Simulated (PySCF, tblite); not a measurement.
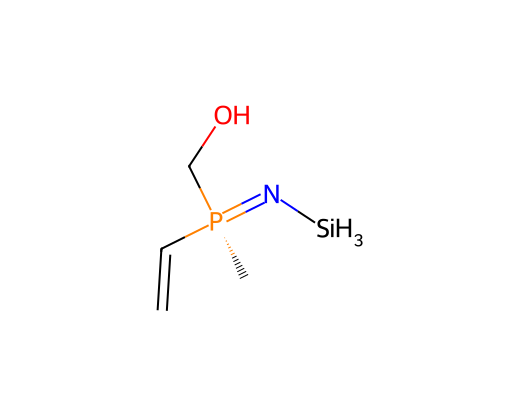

Skeletal drawing of a molecule.

> Transcribe the drawing into SMILES.

C=C[P@@](C)(CO)=N[SiH3]

> Give the formula, hydrogens included.

C4H12NOPSi.

> An optimisation with GFN2-xTB gave a structure of which point group?

C1.

More results for the same structure follow; atom numbers are the same in all pictures, views and colours differ. The computed structure is the end point of a GFN2-xTB optimisation. A GFN2-xTB frequency run at this geometry shows a minimum.

Bond orders

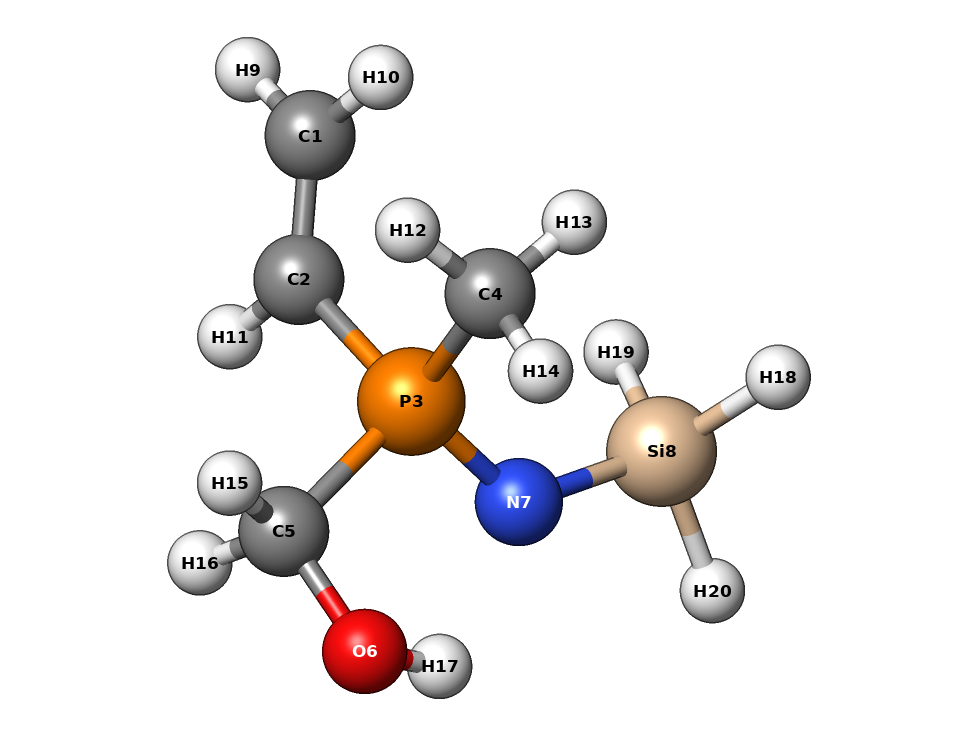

Every bond is drawn as one stick. A GFN2-xTB frequency run at this geometry shows a minimum. Computed with PBE0/pcSseg-1 (PySCF 2.14.0).

> Which bond between heavy atoms has the highest Mayer bond order?

C1–C2, 1.95, at a length of 1.323 Å.

List the Mayer bond orders of C1–C2, C2–P3, P3–C4, P3–C5, P3–N7, C5–O6, N7–Si8 (bonds between heavy atoms, one of each equivalent set).

| bond | Mayer order | length (Å) |
| --- | --- | --- |
| C1–C2 | 1.95 | 1.323 |
| C2–P3 | 0.89 | 1.814 |
| P3–C4 | 0.97 | 1.838 |
| P3–C5 | 0.92 | 1.849 |
| P3–N7 | 1.59 | 1.569 |
| C5–O6 | 0.97 | 1.393 |
| N7–Si8 | 1.02 | 1.720 |

NMR shielding

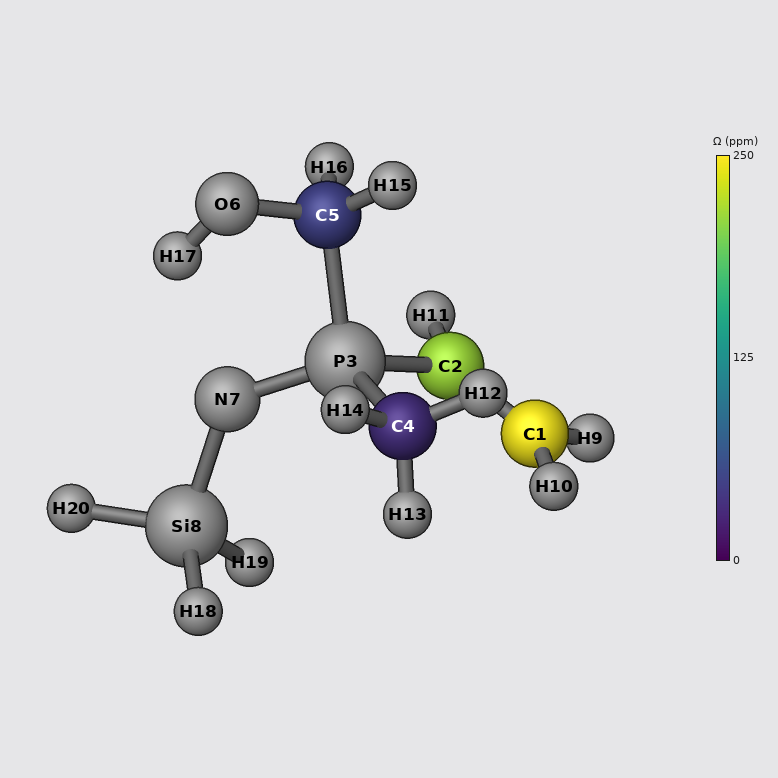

The C atoms are coloured by the span of their shielding tensor. A GFN2-xTB frequency run at this geometry shows a minimum. Level of theory: GIAO PBE0/pcSseg-1 NMR shielding, non-relativistic, gas phase (PySCF 2.14.0). Principal shieldings σ11 ≤ σ22 ≤ σ33, span Ω = σ33 − σ11, skew κ = 3(σiso − σ22)/Ω.

> Which C atom has the most anisotropic shielding?

C1, with a span of 246 ppm.

Give the shielding tensors of the C atoms.

```tsv
atom	σ11	σ22	σ33	σiso	Ω	κ
C1	−73.7	47.9	172.3	48.8	246.0	0.01
C2	−63.2	46.1	150.0	44.3	213.2	−0.03
C4	159.6	171.4	194.0	175.0	34.4	0.32
C5	101.3	116.1	150.4	122.6	49.1	0.40
```

Shieldings and span in ppm.

Charges

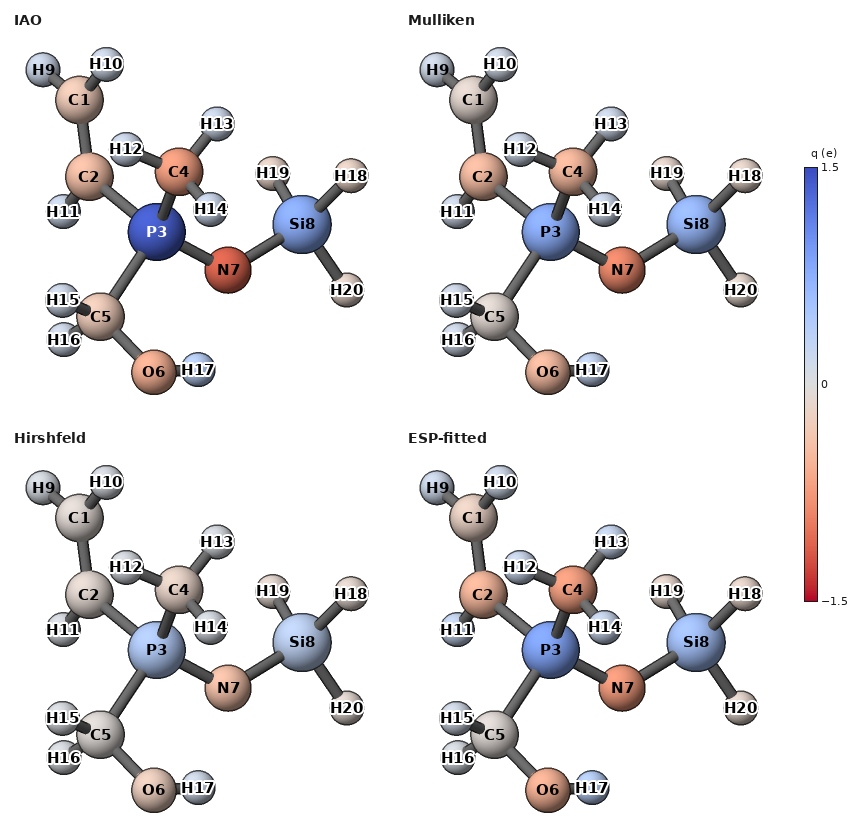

Atomic charges of one calculation by 4 schemes, on one colour scale. A GFN2-xTB frequency run at this geometry shows a minimum. Computed with PBE0/pcSseg-1 (PySCF 2.14.0).

> Which scheme gives the most polar picture (largest mean size of the charges)?

The IAO charges are the largest in size here, and the Hirshfeld charges the smallest.

> On which atom do the schemes disagree most?

On P3 (from 0.41 to 1.34 e).

List the charges (e), one line for each set of equivalent atoms.

```tsv
atom	IAO	Mulliken	Hirshfeld	ESP-fitted
C1	−0.27	−0.10	−0.07	−0.18
C2	−0.41	−0.45	−0.09	−0.48
P3	1.34	0.73	0.41	0.82
C4	−0.68	−0.47	−0.16	−0.68
C5	−0.26	−0.08	−0.04	−0.05
O6	−0.55	−0.45	−0.23	−0.53
N7	−1.07	−0.85	−0.39	−0.72
Si8	0.74	0.62	0.30	0.52
H9	0.16	0.14	0.06	0.16
H10	0.15	0.13	0.05	0.14
H11	0.17	0.15	0.06	0.23
H12	0.16	0.15	0.05	0.18
H13	0.17	0.16	0.05	0.22
H14	0.18	0.17	0.06	0.20
H15	0.15	0.14	0.05	0.12
H16	0.13	0.13	0.04	0.07
H17	0.35	0.25	0.13	0.36
H18	−0.17	−0.14	−0.10	−0.14
H19	−0.16	−0.13	−0.10	−0.13
H20	−0.14	−0.12	−0.09	−0.11
```

Mulliken values depend strongly on the basis set and can even reverse the polarity of a bond. The geometry is semi-empirical. Around P, Si such bond lengths and angles can be off by a tenth of an ångström or more and by several degrees, and values that hang on the shape move with them.

Wall time with 20 atoms in the input: PBE0/pcSseg-1 NMR shielding in PySCF, 40 s, on one thread of Arm Neoverse V1. The hosts were shared, so the times are rough.
